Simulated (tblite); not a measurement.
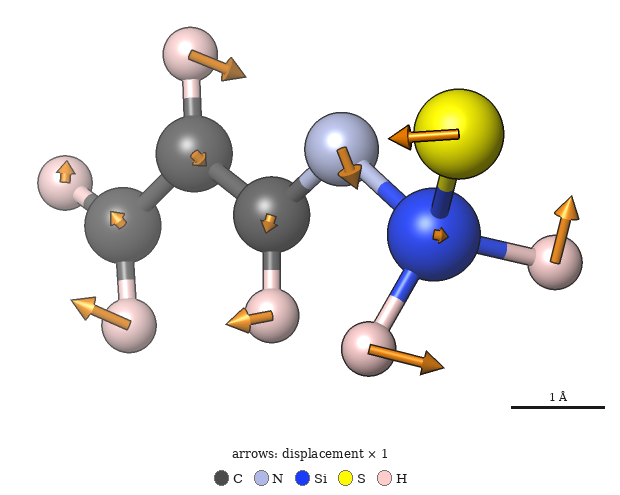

A relaxation of C3H6NSSi (multiplicity 2). The starting structure is drawn; orange arrows show the displacements, at their true length. The two geometries are superimposed by the best rigid fit.

A ball-and-stick model, seen from a free direction.

Method: GFN2-xTB geometry optimisation, gas phase (tblite 0.8.0). 

Q: Describe the change and its energy.

A: After 92 geometry steps the energy has fallen by 38.0 kJ/mol. An H atom moves most after the best rigid fit: 0.85 Å. By element the largest moves are H 0.85 Å, S 0.79 Å, N 0.50 Å, C 0.22 Å, Si 0.18 Å. Near-neighbour distances that change, for instance: N–Si 1.797 → 1.717 Å, C–N 1.307 → 1.258 Å, C–C 1.358 → 1.330 Å, H–Si 1.478 → 1.453 Å. Bond angles that change, for instance: C–N–Si 116.2° → 135.5°, N–Si–H 107.7° → 117.1°, C–C–H 124.3° → 115.6°. Among other motions, groups turn about N–Si by about 50°. The run took 0.48 s on 1 thread of Intel(R) Xeon(R) 6975P-C, with other jobs on the host.
